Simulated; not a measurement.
System: GdSi, space group Pnma (No. 62), 8 atoms in the cell, FeB type.

```yaml
crystal:
  lattice:
    - [7.67436, 0.00000, 0.00000]
    - [0.00000, 4.11441, 0.00000]
    - [0.00000, 0.00000, 5.66045]
  atoms:
    - { symbol: Gd, position: [0.82000, 0.25000, 0.12500] }
    - { symbol: Gd, position: [0.32000, 0.25000, 0.37500] }
    - { symbol: Gd, position: [0.18000, 0.75000, 0.87500] }
    - { symbol: Gd, position: [0.68000, 0.75000, 0.62500] }
    - { symbol: Si, position: [0.12500, 0.25000, 0.69000] }
    - { symbol: Si, position: [0.62500, 0.25000, 0.81000] }
    - { symbol: Si, position: [0.87500, 0.75000, 0.31000] }
    - { symbol: Si, position: [0.37500, 0.75000, 0.19000] }
```

Method: DFT PBE+U, scalar-relativistic, plane waves, PAW, Ueff = 6 eV on Gd f, spin-polarised, 2×4×3 k mesh, 420 eV cutoff.

How will the Gd f shell be filled?

Counting eigenvalues over 0.6 as filled, Gd has 7 filled f states (f⁷), 7 up and 0 down; the eigenvalues sum to 7.0.

The atoms aren't at rest in this cell (largest force 5.8 eV/Å), so the relaxed material can differ. The k mesh is coarse for this system. The cell is at 35 GPa in this functional. Spin-orbit coupling is left out, which matters for Gd. Open shells can settle in several states, and this one need not be the lowest.

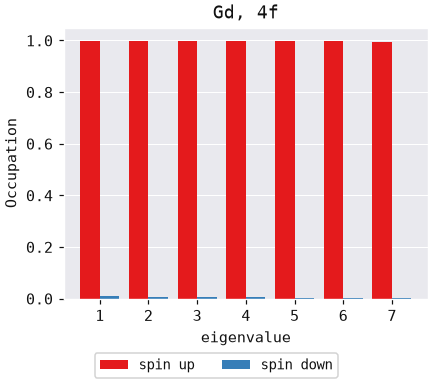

Eigenvalues of the local occupation matrix of the f shell (Löwdin-orthogonalised atomic projectors).

Cost: the PBE+U single point behind this (8 atoms in its input) took 17 s of wall time on 4 threads of Arm Neoverse V2, with a peak memory of 0.76 GiB. Launch command: `dft run input.yaml --threads 4 --pin off --max-ram 8192MiB --backend cpu --events-out ev --progress --plain --runs-dir out`. The host was shared with other jobs. The program was a development build.
